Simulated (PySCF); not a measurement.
**NMR shielding calculation of C₄HF₅**

System: C₄HF₅.
Method: GIAO WP04/pcSseg-1 NMR shielding, non-relativistic, gas phase (PySCF 2.14.0).

The geometry comes from this level: PBE0-D3(BJ)/def2-SVP. Figures and captions count atoms from 1; the log counts them from 0 in places.

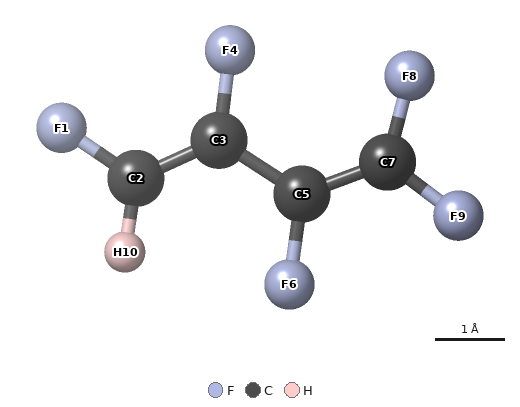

The structure as given in the input (ball-and-stick view, seen on its broad side; atoms are numbered from 1 in the order of the input). Bond lengths as drawn: C–C 1.34 to 1.45 Å, C–F 1.30 to 1.33 Å and C–H 1.09 Å.

Input file:
```
{"job": {"kind": "nmr", "xc": "WP04", "basis": "pcSseg-1", "pop": false}, "charge": 0, "multiplicity": 1}
F      2.933151     0.201949     0.631245
C      1.806588     0.441591    -0.015951
C      0.653563    -0.131923     0.352928
F      0.596964    -0.963425     1.385356
C     -0.599267     0.109332    -0.341166
F     -0.514222     0.927339    -1.392731
C     -1.800932    -0.399684    -0.032659
F     -2.029957    -1.203189     0.967259
F     -2.878423    -0.132211    -0.717529
H      1.882553     1.129176    -0.858561
```

The first line tells a small driver script what to run in PySCF; the rest is the geometry in Å.

Command:
```bash
OMP_NUM_THREADS=1 python <driver script> task.json out
```

The program's output:
```
coarse grid: 10400 points
cycle   1  E = -663.5953256741  dE =  1.663e+00  |g| = 1.432e+00  |ddm| = 3.243e+00
cycle   2  E = -662.8857363738  dE =  7.096e-01  |g| = 2.554e+00  |ddm| = 2.618e+00
cycle   3  E = -663.8634092596  dE = -9.777e-01  |g| = 2.592e-01  |ddm| = 1.963e+00
cycle   4  E = -663.8729746437  dE = -9.565e-03  |g| = 1.646e-01  |ddm| = 3.552e-01
cycle   5  E = -663.8788169959  dE = -5.842e-03  |g| = 4.337e-02  |ddm| = 1.612e-01
cycle   6  E = -663.8791988310  dE = -3.818e-04  |g| = 1.792e-02  |ddm| = 4.061e-02
cycle   7  E = -663.8792667135  dE = -6.788e-05  |g| = 4.188e-03  |ddm| = 1.508e-02
cycle   8  E = -663.8792701387  dE = -3.425e-06  |g| = 1.555e-03  |ddm| = 4.057e-03
final grid: 108224 points
cycle   9  E = -663.9926420848  dE = -6.338e-05  |g| = 7.951e-03  |ddm| = 3.033e-02
cycle  10  E = -663.9926238501  dE =  1.823e-05  |g| = 1.353e-02  |ddm| = 1.310e-02
cycle  11  E = -663.9926523558  dE = -2.851e-05  |g| = 4.550e-04  |ddm| = 8.445e-03
cycle  12  E = -663.9926523645  dE = -8.784e-09  |g| = 3.772e-04  |ddm| = 6.547e-04
cycle  13  E = -663.9926523985  dE = -3.396e-08  |g| = 1.248e-04  |ddm| = 4.200e-04
cycle  14  E = -663.9926524023  dE = -3.803e-09  |g| = 3.085e-05  |ddm| = 1.218e-04
cycle  15  E = -663.9926524024  dE = -1.310e-10  |g| = 1.191e-05  |ddm| = 2.798e-05
```

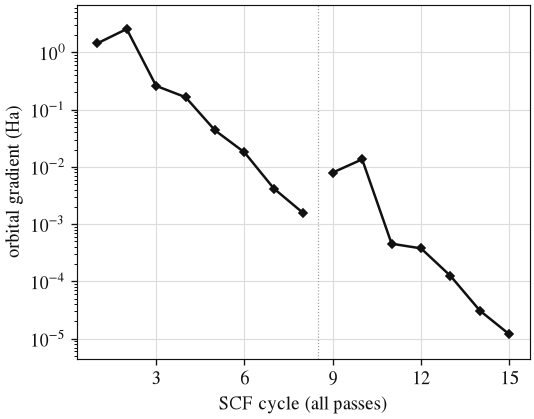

Convergence of the self-consistent field: orbital gradient against the SCF cycle. The dotted line marks the change from a coarse to the final integration grid. The first 8 cycles use a coarse grid, the final grid takes over at cycle 9, and the field converges after 15 cycles in all.

```
converged SCF energy = -663.9926524024

GIAO shielding tensors (ppm)
atom      isotropic    diamagn.    paramagn.     s11        s22        s33       span
  0 F      324.768     469.735    -144.967    246.034    267.668    460.603    214.568
  1 C       27.097     252.444    -225.347    -47.707     49.243     79.755    127.461
  2 C       24.233     250.179    -225.946    -50.313     45.307     77.705    128.017
  3 F      336.917     475.689    -138.772    267.185    314.329    429.237    162.052
  4 C       39.337     253.171    -213.834      1.016     35.053     81.942     80.926
  5 F      373.098     476.331    -103.233    331.649    385.017    402.628     70.979
  6 C        8.270     250.536    -242.266    -47.853     23.362     49.301     97.154
  7 F      284.379     475.256    -190.878    274.652    281.218    297.266     22.614
  8 F      267.051     471.986    -204.935    239.235    280.119    281.799     42.564
  9 H       24.873      29.842      -4.968     21.735     23.266     29.618      7.882
```

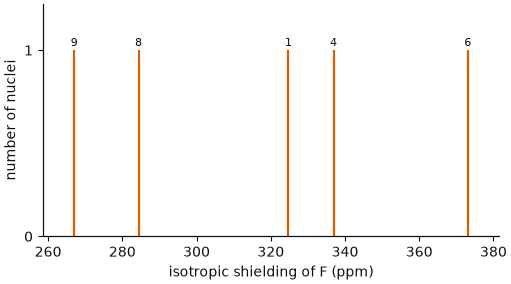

Isotropic shieldings of the fluorine nuclei in this fixed geometry, labelled by atom number; shielding grows to the right, so chemical shift grows to the left. The least shielded is F9 (267.1 ppm), the most shielded F6 (373.1 ppm).

Results in brief:

| quantity | value |
| --- | --- |
| outcome | converged |
| total energy | −663.992652 hartree |
| HOMO | −8.46 eV |
| LUMO | −3.61 eV |
| dipole moment | 1.21 D |
| isotropic shielding, F | 267.1 to 373.1 ppm |
| isotropic shielding, C | 8.3 to 39.3 ppm |
| isotropic shielding, H | 24.9 ppm |
| hardware | 1 CPU thread, shared host |
| wall time | 14 s |
| peak memory | 0.86 GiB |

Hardware used: one thread of Arm Neoverse V2. The machine was shared with other jobs.
